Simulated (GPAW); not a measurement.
## Geometry or basis: what sets the conductance of a Pd chain with a Sn atom on top of one atom

How well does a Pd chain with a Sn atom on top of one atom conduct once its atoms have relaxed, and how much do cheaper levels lose?

Main program and level: GPAW 26.7.0; GPAW LCAO, PAW setups; relaxation of the junction within the symmetry of its start, lead ends held, in the first sound run; inputs show where later runs differ.

### Step 1. Starting point

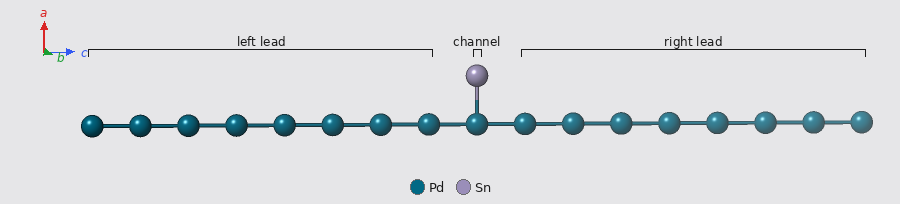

The starting structure, seen from the side, with the c axis across the page (palladium blue, tin purple).

The cell holds 18 atoms: 17 Pd and 1 Sn. Cell: a = 9.000 Å, b = 9.000 Å, c = 42.500 Å, α = 90.0°, β = 90.0°, γ = 90.0°. Regions: left lead, 8 atoms (8 Pd); channel, 2 atoms (1 Pd and 1 Sn); right lead, 8 atoms (8 Pd). Vacuum lies along a and b. The structure is stacked along c, and the current runs across the ab planes.

### Step 2. Relaxing the atoms

Transmission follows bond lengths closely, so the atoms between the held lead ends are relaxed first, within whatever symmetry the start has.

The input, run.py:

```python
import json
from ase import Atoms
from ase.constraints import FixAtoms
from ase.optimize import BFGS
from gpaw import GPAW, FermiDirac

device = Atoms(
    ['Pd', 'Pd', 'Pd', 'Pd', 'Pd', 'Pd', 'Pd', 'Pd', 'Pd', 'Sn', 'Pd', 'Pd', 'Pd', 'Pd', 'Pd', 'Pd', 'Pd', 'Pd'],
    positions=[
        [4.50000, 4.50000, 1.25000],
        [4.50000, 4.50000, 3.75000],
        [4.50000, 4.50000, 6.25000],
        [4.50000, 4.50000, 8.75000],
        [4.50000, 4.50000, 11.25000],
        [4.50000, 4.50000, 13.75000],
        [4.50000, 4.50000, 16.25000],
        [4.50000, 4.50000, 18.75000],
        [4.50000, 4.50000, 21.25000],
        [7.00340, 4.50000, 21.25000],
        [4.50000, 4.50000, 23.75000],
        [4.50000, 4.50000, 26.25000],
        [4.50000, 4.50000, 28.75000],
        [4.50000, 4.50000, 31.25000],
        [4.50000, 4.50000, 33.75000],
        [4.50000, 4.50000, 36.25000],
        [4.50000, 4.50000, 38.75000],
        [4.50000, 4.50000, 41.25000]],
    cell=[[9.0, 0.0, 0.0], [0.0, 9.0, 0.0], [0.0, 0.0, 42.5]],
    pbc=True)

device.set_constraint(FixAtoms([0, 1, 2, 3, 4, 5, 6, 11, 12, 13, 14, 15, 16, 17]))
device.calc = GPAW(mode='lcao', basis='dzp', xc='PBE', h=0.18,
                   kpts={'size': (1, 1, 2), 'gamma': True},
                   symmetry={'tolerance': 1e-3, 'extra_ids': [1, 1, 1, 1, 1, 1, 1, 0, 0, 0, 0, 1, 1, 1, 1, 1, 1, 1]},
                   occupations=FermiDirac(0.1), maxiter=250,
                   mixer=dict(beta=0.1, nmaxold=8, weight=100.0),
                   convergence=dict(density=0.0001), txt='relax.txt')
path = []
opt = BFGS(device, maxstep=0.15)
opt.attach(lambda: path.append((device.get_potential_energy(), device.positions.tolist(), device.get_forces().tolist())))
relaxed = bool(opt.run(fmax=0.05, steps=50))
json.dump(dict(relaxed=relaxed, path=path, positions=device.positions.tolist(), moments=device.get_magnetic_moments().tolist(),
               forces=device.get_forces(apply_constraint=False).tolist()), open('result.json', 'w'))
```

On the command line:

```
> OMP_NUM_THREADS=1 OPENBLAS_NUM_THREADS=1 python run.py
```

The log of the run:

```text
Step          Energy          fmax
BFGS:    0      -17.372581        0.836791
BFGS:    1      -17.388202        0.823614
BFGS:    2      -17.595196        1.406896
BFGS:    3      -17.816861        2.310958
BFGS:    4      -18.032753        2.870538
BFGS:    5      -18.231751        2.960711
BFGS:    6      -18.411813        2.460978
BFGS:    7      -18.564549        1.412959
BFGS:    8      -18.652187        0.731161
BFGS:    9      -18.717391        0.652889
BFGS:   10      -18.774020        0.525322
BFGS:   11      -18.791532        0.515492
BFGS:   12      -18.810973        0.335831
BFGS:   13      -18.815383        0.213965
BFGS:   14      -18.816783        0.085390
BFGS:   15      -18.817422        0.074822
BFGS:   16      -18.817224        0.081819
BFGS:   17      -18.817678        0.049755
```

Wall time 64 min (1 thread of Arm Neoverse V1, shared host); peak memory 2.4 GiB.

The steps of the relaxation:

```csv
step,energy less that of the first step (eV),largest force (eV/Å)
1,0.0000,0.8368
2,-0.0159,0.8236
3,-0.2253,1.4069
4,-0.4476,2.3110
5,-0.6639,2.8705
6,-0.8651,2.9607
7,-1.0507,2.4610
8,-1.2094,1.4130
9,-1.2969,0.7312
10,-1.3577,0.6529
11,-1.4045,0.5253
12,-1.4202,0.5155
13,-1.4386,0.3358
14,-1.4443,0.2140
15,-1.4465,0.0854
16,-1.4462,0.0748
17,-1.4452,0.0818
18,-1.4463,0.0498
```

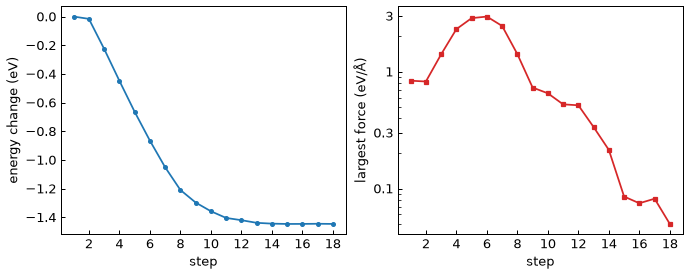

Energy and largest force along the relaxation.

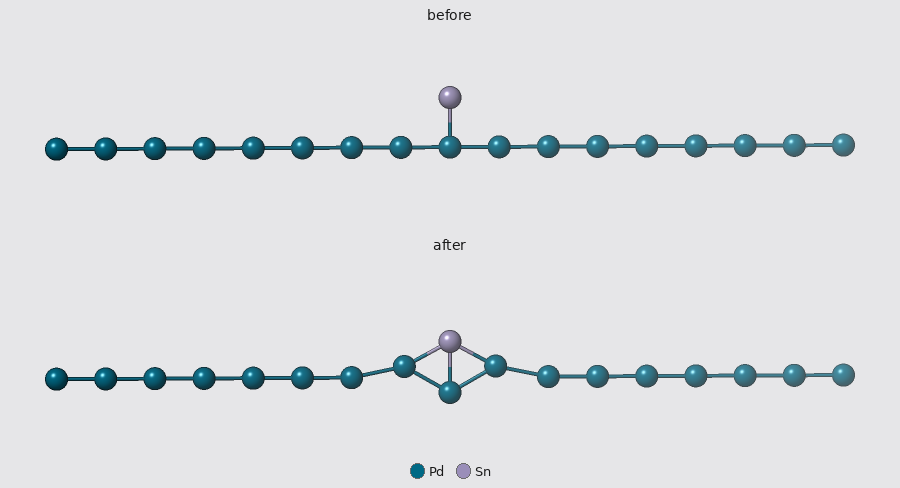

Before and after, at one scale.

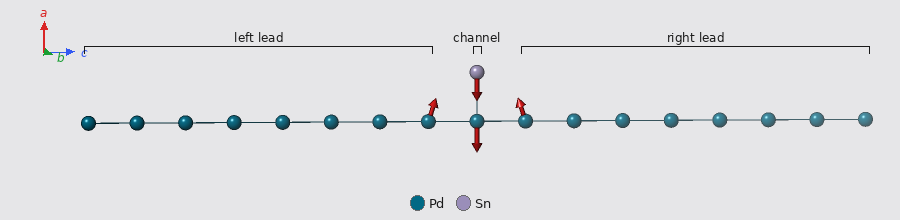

Displacements in the relaxation, exaggerated; the longest in the cell stands for 0.77 Å.

The atoms that moved most (Å):

```csv
atom,dx,dy,dz,length
Pd9,-0.774,0.000,0.000,0.774
Sn10,-0.703,0.000,0.000,0.703
Pd8,0.547,0.000,0.177,0.575
Pd11,0.547,0.000,-0.177,0.575
```

Final coordinates:

```cif
data_structure
_symmetry_space_group_name_H-M 'P 1'
_symmetry_Int_Tables_number 1
_cell_length_a 9.0000
_cell_length_b 9.0000
_cell_length_c 42.5000
_cell_angle_alpha 90.000
_cell_angle_beta 90.000
_cell_angle_gamma 90.000
_cell_volume 3442.50
loop_
_atom_site_label
_atom_site_type_symbol
_atom_site_fract_x
_atom_site_fract_y
_atom_site_fract_z
_atom_site_occupancy
Pd1 Pd 0.50000 0.50000 0.02941 1
Pd2 Pd 0.50000 0.50000 0.08824 1
Pd3 Pd 0.50000 0.50000 0.14706 1
Pd4 Pd 0.50000 0.50000 0.20588 1
Pd5 Pd 0.50000 0.50000 0.26471 1
Pd6 Pd 0.50000 0.50000 0.32353 1
Pd7 Pd 0.50000 0.50000 0.38235 1
Pd8 Pd 0.56080 0.50000 0.44534 1
Pd9 Pd 0.41404 0.50000 0.50000 1
Sn10 Sn 0.70007 0.50000 0.50000 1
Pd11 Pd 0.56080 0.50000 0.55466 1
Pd12 Pd 0.50000 0.50000 0.61765 1
Pd13 Pd 0.50000 0.50000 0.67647 1
Pd14 Pd 0.50000 0.50000 0.73529 1
Pd15 Pd 0.50000 0.50000 0.79412 1
Pd16 Pd 0.50000 0.50000 0.85294 1
Pd17 Pd 0.50000 0.50000 0.91176 1
Pd18 Pd 0.50000 0.50000 0.97059 1
```

The relaxation lowered the energy of the cell by 1.45 eV (energies extrapolated to zero smearing; the optimiser's log prints free energies). The largest force left on a free atom is 0.050 eV/Å.

### Step 3. Double-zeta polarised basis

Localised orbitals split the wire into layers that couple to their neighbours alone, which is what the Green's function method needs; double zeta with polarisation is the usual level for numbers.

This step: GPAW LCAO, PAW setups; Landauer transmission from Green's functions with principal layers (ASE), zero bias (GPAW 26.7.0).

The input, run.py:

```python
import json
import numpy as np
from ase import Atoms
from ase.transport.calculators import TransportCalculator
from gpaw import GPAW, FermiDirac
from gpaw.lcao.tools import get_lcao_hamiltonian
from scipy.linalg import eigh

# The junction with lead layers at both ends, along the third cell vector
device = Atoms(
    ['Pd', 'Pd', 'Pd', 'Pd', 'Pd', 'Pd', 'Pd', 'Pd', 'Pd', 'Sn', 'Pd', 'Pd', 'Pd', 'Pd', 'Pd', 'Pd', 'Pd', 'Pd'],
    positions=[
        [4.50000, 4.50000, 1.25000],
        [4.50000, 4.50000, 3.75000],
        [4.50000, 4.50000, 6.25000],
        [4.50000, 4.50000, 8.75000],
        [4.50000, 4.50000, 11.25000],
        [4.50000, 4.50000, 13.75000],
        [4.50000, 4.50000, 16.25000],
        [5.04718, 4.50000, 18.92698],
        [3.72638, 4.50000, 21.25000],
        [6.30064, 4.50000, 21.25000],
        [5.04718, 4.50000, 23.57302],
        [4.50000, 4.50000, 26.25000],
        [4.50000, 4.50000, 28.75000],
        [4.50000, 4.50000, 31.25000],
        [4.50000, 4.50000, 33.75000],
        [4.50000, 4.50000, 36.25000],
        [4.50000, 4.50000, 38.75000],
        [4.50000, 4.50000, 41.25000]],
    cell=[[9.0, 0.0, 0.0], [0.0, 9.0, 0.0], [0.0, 0.0, 42.5]],
    pbc=True)

# One principal layer of the lead: the first 5 atoms of the device
lead = Atoms(
    ['Pd', 'Pd', 'Pd', 'Pd', 'Pd'],
    positions=[
        [4.50000, 4.50000, 1.25000],
        [4.50000, 4.50000, 3.75000],
        [4.50000, 4.50000, 6.25000],
        [4.50000, 4.50000, 8.75000],
        [4.50000, 4.50000, 11.25000]],
    cell=[[9.0, 0.0, 0.0], [0.0, 9.0, 0.0], [0.0, 0.0, 12.5]],
    pbc=True)

settings = dict(mode='lcao', basis='dzp', xc='PBE', h=0.2,
                occupations=FermiDirac(0.1), maxiter=250,
                mixer=dict(beta=0.1, nmaxold=8, weight=100.0),
                convergence=dict(density=0.0001))
energies = np.arange(-2, 2 + 1e-9, 0.025)
eta = 0.0001
n1, n2 = 1, 1
# k and -k transmit alike, so half of the mesh across the current serves
mesh = [(i, j) for i in range(n1) for j in range(n2) if (i, j) <= (-i % n1, -j % n2)]
weights = np.array([1 if (i, j) == (-i % n1, -j % n2) else 2 for i, j in mesh]) / (n1 * n2)

# [... helper functions left out ...]
fermi_lead = ground_state(lead, (1, 1, 9), 'lead.txt')
fermi_device = ground_state(device, (1, 1, 2), 'device.txt')
# [... loop over the mesh left out, but for ...]
        # Shift the lead onto the potential of the device's first layer
        shift = ((H[:, 0, 0] - H0[:, 0, 0]) / S0[0, 0]).real.mean()
# [...]
kT = 8.617333e-5 * 300
bias = [0.1, 0.2, 0.5, 1.0, 1.5, 2.0]
# [... integrals and printing left out ...]
```

The log of the run:

```text
basis functions: device 482, principal layer 135
Fermi level: lead -4.0202 eV, device -3.8449 eV; lead shifted by -0.0005 eV
largest coupling past the next layer 1.07e-04 eV, largest misfit of the first layer 0.031 eV
  E-E_F (eV)   T (one spin)  channels
    -2.000    1.0349e+00    3.0000
    -1.975    9.9571e-01    3.0000
    -1.950    9.8329e-01    3.0000
    -1.925    9.9457e-01    3.0000
    -1.900    1.0335e+00    3.0000
    -1.875    1.0940e+00    3.0000
    -1.850    1.1858e+00    3.0000
    -1.825    1.3045e+00    3.0000
    -1.800    1.4291e+00    3.0000
    -1.775    1.5048e+00    3.0000
    -1.750    1.4649e+00    3.0000
    -1.725    1.3104e+00    3.0000
    -1.700    1.1187e+00    3.0000
    -1.675    9.5592e-01    3.0000
    -1.650    8.4008e-01    3.0000
    -1.625    7.6429e-01    3.0000
[...]
1.825    2.8709e-01    1.0000
     1.850    2.8336e-01    1.0000
     1.875    2.7966e-01    1.0000
     1.900    2.7598e-01    1.0000
     1.925    2.7233e-01    1.0000
     1.950    2.6874e-01    1.0000
     1.975    2.6521e-01    1.0000
     2.000    2.6177e-01    1.0000
conductance at 300 K: 1.7234 G0 a cell; thermopower 12.95 uV/K
current from the zero-bias T(E) at 0.1 V: 13.243 uA
current from the zero-bias T(E) at 0.2 V: 25.786 uA
current from the zero-bias T(E) at 0.5 V: 57.413 uA
current from the zero-bias T(E) at 1.0 V: 96.451 uA
current from the zero-bias T(E) at 1.5 V: 136.21 uA
current from the zero-bias T(E) at 2.0 V: 178.46 uA
```

Run time: 6.7 min. Hardware: 1 thread; peak memory 1.8 GiB.

This step gave:

```yaml
conductance: 1.723 G₀
largest_coupling_past_the_next_principal_layer: 1.07e-4 eV
largest_misfit_of_the_first_principal_layer: 0.03140 eV
shift_that_aligns_the_lead: -5.06e-4 eV
basis_functions_of_the_junction: 482
basis_functions_of_a_principal_layer: 135
transmission_at_the_fermi_level_one_spin: 1.758
open_channels_of_the_lead_at_the_fermi_level_one_spin: 4
```

One spin. Transmission, zone mean against energy, zero at the Fermi level:

```csv
energy (eV),"transmission, zone mean"
-2.0000,1.03
-1.7500,1.46
-1.5000,0.671
-1.2500,0.902
-1.0000,0.807
-0.8750,2.11
-0.7500,1.71
-0.5000,1.99
-0.3250,1.81
-0.2500,1.69
-0.1000,1.91
0.0000,1.76
0.2500,0.766
0.5000,0.590
0.7500,0.489
1.0000,0.424
1.2500,0.376
1.5000,0.336
1.7500,0.298
2.0000,0.262
```

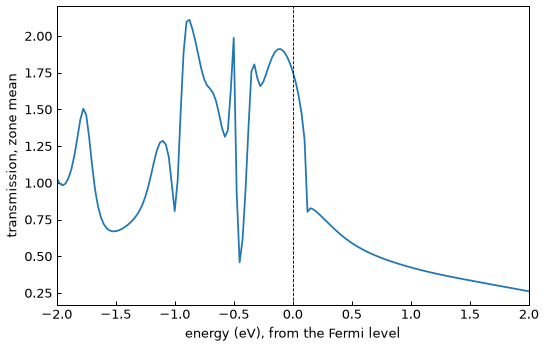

Transmission, zone mean against energy.

Crossings of the lead's bands, unfolded to its shortest repeat. Open channels, zone mean against energy, zero at the Fermi level:

```csv
energy (eV),"open channels, zone mean"
-2.0000,3
-1.7500,3
-1.5000,3
-1.2500,3
-1.0000,5
-0.7500,5
-0.5000,5
-0.2500,4
0.0000,4
0.2500,1
0.5000,1
0.7500,1
1.0000,1
1.2500,1
1.5000,1
1.7500,1
2.0000,1
```

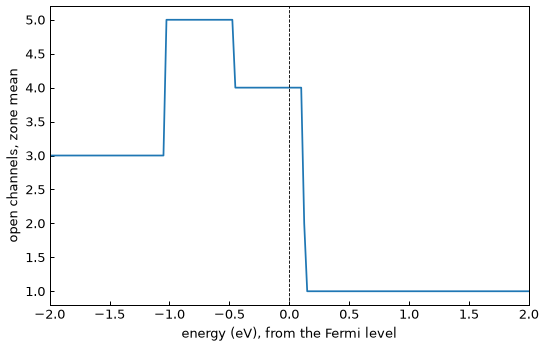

Open channels, zone mean against energy.

Not self-consistent under bias; the bias window is split evenly. The current through one cell, from the zero-bias transmission by bias:

```csv
bias (V),"current through one cell, from the zero-bias transmission (μA)"
0.100,13.2
0.200,25.8
0.500,57.4
1.000,96.5
1.500,136
2.000,178
```

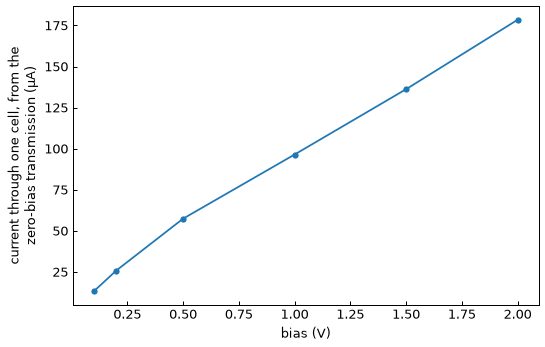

Current through one cell, from the zero-bias transmission, plotted against bias.

Transmission of the three most open eigenchannels against energy, zero at the Fermi level:

```csv
energy (eV),channel 1,channel 2,channel 3
-2.0000,0.555,0.457,0.0231
-1.7500,0.949,0.507,0.00931
-1.5000,0.633,0.0330,0.00455
-1.2500,0.821,0.0817,8.7e-5
-1.0000,0.658,0.0981,0.0295
-0.7500,0.957,0.693,0.0416
-0.5000,0.973,0.972,0.0358
-0.2500,0.682,0.652,0.353
0.0000,0.994,0.682,0.0821
0.2500,0.766,3.6e-6,3.3e-12
0.5000,0.590,3.8e-6,0
0.7500,0.489,3.9e-6,0
1.0000,0.424,4.0e-6,0
1.2500,0.375,4.2e-6,0
1.5000,0.336,4.3e-6,0
1.7500,0.298,4.5e-6,0
2.0000,0.262,4.6e-6,0
```

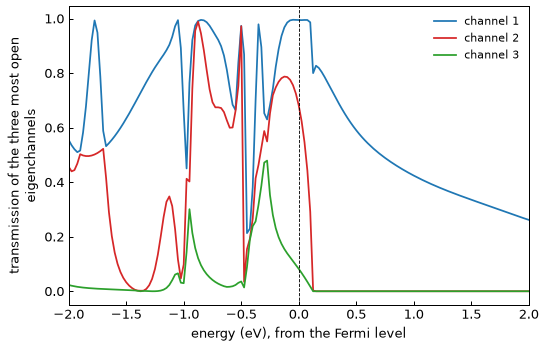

Transmission of the three most open eigenchannels, plotted against energy.

Couplings past the next layer reach 1.1e-4 eV, small enough to drop; the matrix elements of the cell's first layer differ from the bulk lead's by up to 0.031 eV. That layer keeps its own values in the calculation, and only beyond it is the lead taken as perfect. The Fermi levels of lead and junction count from different zeros of potential, one for each periodic cell; with both set to zero, the small remaining shift is what aligns them. By hand: G = 1.723 × 77.48 μS = 134 μS, a resistance of 7.49 kΩ; at 0.1 V a linear junction would pass 13.4 μA, and the integral over the bias window gives 13.2 μA.

### Step 4. Single-zeta polarised basis

The second zeta is dropped, the polarisation orbitals stay.

run.py, as its differences from that of step 3:

```diff
@@ -45,3 +45,3 @@
 
-settings = dict(mode='lcao', basis='dzp', xc='PBE', h=0.2,
+settings = dict(mode='lcao', basis='szp(dzp)', xc='PBE', h=0.2,
                 occupations=FermiDirac(0.1), maxiter=250,
```

The log of the run:

```text
basis functions: device 269, principal layer 75
Fermi level: lead -4.1832 eV, device -4.0035 eV; lead shifted by 0.0002 eV
largest coupling past the next layer 1.09e-04 eV, largest misfit of the first layer 0.026 eV
  E-E_F (eV)   T (one spin)  [channel counts left out]
    -2.000    9.9030e-01
    -1.975    1.0646e+00
    -1.950    1.1693e+00
    -1.925    1.3003e+00
    -1.900    1.4322e+00
    -1.875    1.5060e+00
    -1.850    1.4619e+00
    -1.825    1.3128e+00
    -1.800    1.1342e+00
    -1.775    9.8356e-01
    -1.750    8.7578e-01
    -1.725    8.0491e-01
    -1.700    7.6102e-01
    -1.675    7.3589e-01
    -1.650    7.2371e-01
    -1.625    7.2058e-01
[...]
1.825    2.6470e-01
     1.850    2.6224e-01
     1.875    2.5978e-01
     1.900    2.5731e-01
     1.925    2.5485e-01
     1.950    2.5239e-01
     1.975    2.4995e-01
     2.000    2.4752e-01
conductance at 300 K: 1.4631 G0 a cell; thermopower 31.65 uV/K
current from the zero-bias T(E) at 0.1 V: 11.064 uA
current from the zero-bias T(E) at 0.2 V: 21.162 uA
current from the zero-bias T(E) at 0.5 V: 44.261 uA
current from the zero-bias T(E) at 1.0 V: 65.643 uA
current from the zero-bias T(E) at 1.5 V: 94.747 uA
current from the zero-bias T(E) at 2.0 V: 135.88 uA
```

Run time: 3.8 min. Hardware: 1 thread; peak memory 1.7 GiB.

This step gave:

```
conductance                                    : 1.463 G₀
largest coupling past the next principal layer : 1.09e-4 eV
largest misfit of the first principal layer    : 0.02563 eV
shift that aligns the lead                     : 1.89e-4 eV
basis functions of the junction                : 269
basis functions of a principal layer           : 75
transmission at the Fermi level (one spin)     : 1.635
```

One spin. Table of transmission, zone mean by energy, zero at the Fermi level:

```csv
energy (eV),"transmission, zone mean"
-2.0000,0.990
-1.8750,1.51
-1.7500,0.876
-1.5000,0.775
-1.2500,1.33
-1.0000,2.08
-0.7500,1.49
-0.6250,2.00
-0.5000,1.24
-0.2500,0.722
-0.0500,1.79
0.0000,1.64
0.2500,0.673
0.5000,0.499
0.7500,0.407
1.0000,0.356
1.2500,0.322
1.5000,0.296
1.7500,0.272
2.0000,0.248
```

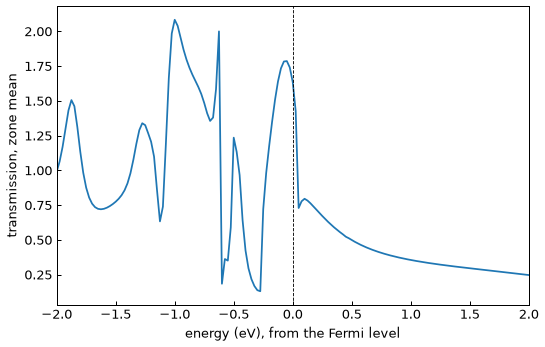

Transmission, zone mean against energy.

Not self-consistent under bias; the bias window is split evenly. Table of current through one cell, from the zero-bias transmission by bias:

```csv
bias (V),"current through one cell, from the zero-bias transmission (μA)"
0.100,11.1
0.200,21.2
0.500,44.3
1.000,65.6
1.500,94.7
2.000,136
```

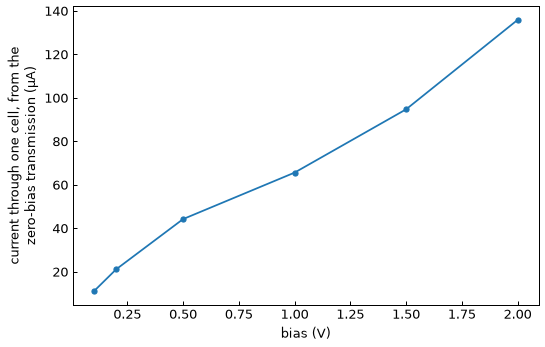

Current through one cell, from the zero-bias transmission against bias.

Transmission of the three most open eigenchannels against energy, zero at the Fermi level:

```csv
energy (eV),channel 1,channel 2,channel 3
-2.000,0.490,0.482,0.0190
-1.500,0.770,0.00368,0.00145
-1.000,0.992,0.971,0.112
-0.500,0.643,0.521,0.0724
0.000,0.988,0.619,0.0280
0.500,0.499,4.7e-7,0
1.000,0.356,5.0e-7,0
1.500,0.296,5.3e-7,0
2.000,0.248,5.6e-7,0
```

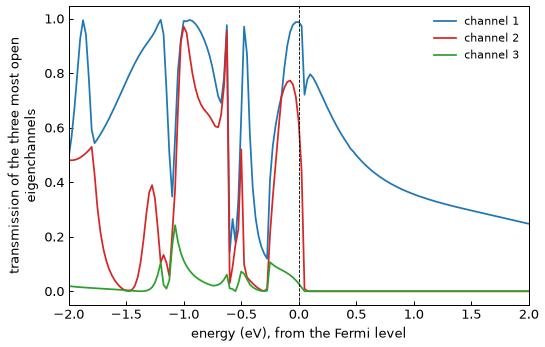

Transmission of the three most open eigenchannels, plotted against energy.

The conductance, 1.46 G₀, lies 15 % below that of the dzp run.

(Continued in part 2 of 2.)

[Logs are printed without paths, hosts, clocks, repeated set-up lines and the standing remarks that a program may print on its own settings, such as how far it seeks lower states.]

[Hosts, paths, dates, database ids (printed as entryN), source tags and the programs' standing remarks are cut or masked in the printed files.]
